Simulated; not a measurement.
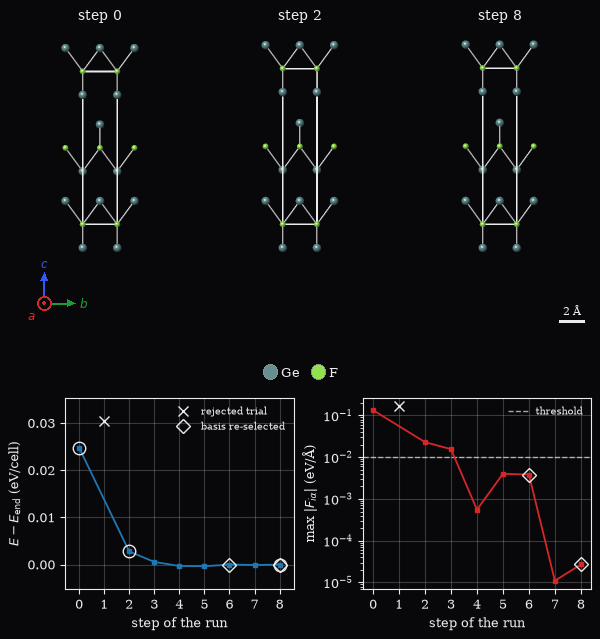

Frames of a relaxation of crystalline Ge2F (a generated structure, set up in P4_2/nmc), marked on the history of the run. The picture is a ball-and-stick view of the cell of the calculation, seen along the a axis.

These are results of DFT PBE, scalar-relativistic, plane waves, PAW, not measurements.

The input:
```yaml
crystal:
  lattice:
    - [2.8306350853, 0.0, 0.0]
    - [0.0, 2.8306350853, 0.0]
    - [0.0, 0.0, 12.5583130404]
  atoms:
    - { symbol: Ge, position: [0.0, 0.5, 0.153037427] }
    - { symbol: Ge, position: [0.0, 0.5, 0.653037427] }
    - { symbol: Ge, position: [0.5, 0.0, 0.346962573] }
    - { symbol: Ge, position: [0.5, 0.0, 0.846962573] }
    - { symbol: F, position: [0.0, 0.0, 0.0] }
    - { symbol: F, position: [0.5, 0.5, 0.5] }
basis:
  ecutwfc: 420
kpoints:
  mp_grid: { grid: [14, 14, 4] }
hamiltonian:
  xc: pbe
scf:
  occupations: { method: gaussian, width: 0.1 }
output:
  forces: true
  stress: true
  eigenvalues: true
  write_density: true
  write_potential: true
  elf: true
  volumetric_format: npy
relax:
  adjacent_minimum: "off"
  f_tol: 0.01
  max_steps: 80
  cell: { stress_tol: 0.05 }
```

Run as
```bash
dft run input.yaml --threads 1 --pin off --max-ram 2560MiB --backend cpu --events-out ev --progress --plain --runs-dir out
```

Question: What happens along the run?

Answer: The largest moves relative to the cell, 0.033 Å, are those of Ge1, Ge2, Ge3 and Ge4. Ge4 goes along +c. F stays in place. The drawn cell changes as follows: a = b 2.831 → 2.792 Å (−1.4 %), c 12.558 → 12.830 Å (+2.2 %); the volume changes by −0.6 %. Among the contacts that change: Ge1–F5 2.387 → 2.382 Å. The space group stays P4_2/nmc (No. 137). The energy falls by 24.8 meV per cell of the calculation in 5 accepted moves (8 points after the start). Largest force component: 0.13 eV/Å at the start, under 0.0001 eV/Å at the end. Pressure: −0.07 GPa at the start and 0.00 GPa at the end. The line search rejected the trial step at point 1 of the run, counted from 0. The SCF was repeated twice at an unchanged geometry on a basis and grid sized afresh for the cell, which shifted the energy by 0.4 meV per cell of the calculation at most. Energy changes below include the shifts from bases selected anew. From step 0 to 2: Ge atoms move most (0.03 Å), volume +0.2 %, energy −22.0 meV per cell of the calculation. From step 2 to 8: volume −0.8 %, energy −2.8 meV per cell of the calculation.

```json
{"step": "0", "E − E(0), meV/atom": "0.00", "largest force component, eV/Å": "0.1342", "pressure, GPa": "-0.07", "volume, Å³/atom": "16.771", "note": ""}
{"step": "1", "E − E(0), meV/atom": "0.94", "largest force component, eV/Å": "0.1644", "pressure, GPa": "-1.25", "volume, Å³/atom": "17.122", "note": "rejected"}
{"step": "2", "E − E(0), meV/atom": "-3.67", "largest force component, eV/Å": "0.0230", "pressure, GPa": "-0.40", "volume, Å³/atom": "16.803", "note": ""}
{"step": "3", "E − E(0), meV/atom": "-4.04", "largest force component, eV/Å": "0.0156", "pressure, GPa": "-0.21", "volume, Å³/atom": "16.737", "note": ""}
{"step": "4", "E − E(0), meV/atom": "-4.18", "largest force component, eV/Å": "0.0006", "pressure, GPa": "-0.03", "volume, Å³/atom": "16.682", "note": ""}
{"step": "5", "E − E(0), meV/atom": "-4.19", "largest force component, eV/Å": "0.0040", "pressure, GPa": "0.00", "volume, Å³/atom": "16.677", "note": ""}
{"step": "6", "E − E(0), meV/atom": "-4.13", "largest force component, eV/Å": "0.0038", "pressure, GPa": "-0.01", "volume, Å³/atom": "16.677", "note": "same geometry, new basis"}
{"step": "7", "E − E(0), meV/atom": "-4.15", "largest force component, eV/Å": "0.0000", "pressure, GPa": "0.00", "volume, Å³/atom": "16.671", "note": ""}
{"step": "8", "E − E(0), meV/atom": "-4.13", "largest force component, eV/Å": "0.0000", "pressure, GPa": "0.00", "volume, Å³/atom": "16.671", "note": "same geometry, new basis"}
```

Timing: the PBE cell relaxation behind this (6 atoms in its input) took 2.3 min of wall time on one thread of Intel Xeon 6975P-C (Granite Rapids), with a peak memory of 0.65 GiB. The host was shared, and the program was a development build.
